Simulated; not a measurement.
# Stretching a chain: linear Pd chain

Runs of a linear Pd chain, by PBEsol; each point is a run of its own.

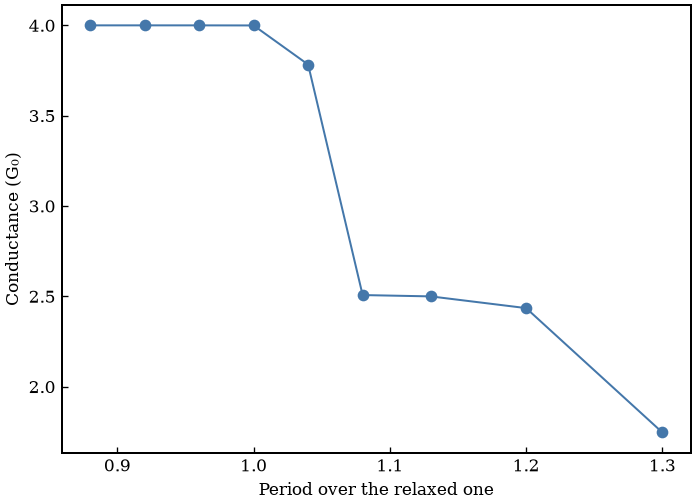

At the relaxed period the conductance is 4.00 G₀; squeezed to 0.88 of it the chain has 4.00 and drawn out to 1.30 it has 1.75. The sizes of the chain's magnetic moments add up to 0.0 μB a cell at 0.88 and 0.7 at 1.3. They change most between 1 and 1.04, from 0.0 to 0.4 μB, where the conductance goes from 4.00 to 3.78 G₀; runs started from other moments may change elsewhere. The atoms stay evenly spaced along the axis here, where a real chain might bend, pair up or break. The values count the open channels of a perfect chain, without contacts. Thermal smearing or an odd number of channels over both spins keeps some of them from being whole numbers.

| Period over the relaxed one | Conductance (G₀) |
| --- | --- |
| 0.88 | 4.00 |
| 0.92 | 4.00 |
| 0.96 | 4.00 |
| 1 | 4.00 |
| 1.04 | 3.78 |
| 1.08 | 2.51 |
| 1.13 | 2.50 |
| 1.2 | 2.44 |
| 1.3 | 1.75 |

Unless a measurement is named, the values are calculated.

Wall times in the study that this comes from, which may hold more runs than are used here (SCF and transmission, PBEsol, spin-polarised, Pd, 1 atom, cutoff 420 eV), all on 4 threads of Arm Neoverse V2, shared host:

| k-mesh | wall time |
| --- | --- |
| 1×1×39 | 15 s |
| 1×1×37 | 13 s |
| 1×1×36 | 13 s |
| 1×1×34 | 13 s |
| 1×1×33 | 20 s |
| 1×1×32 | 18 s |
| 1×1×30 | 18 s |
| 1×1×29 | 11 s |
| 1×1×27 | 12 s |
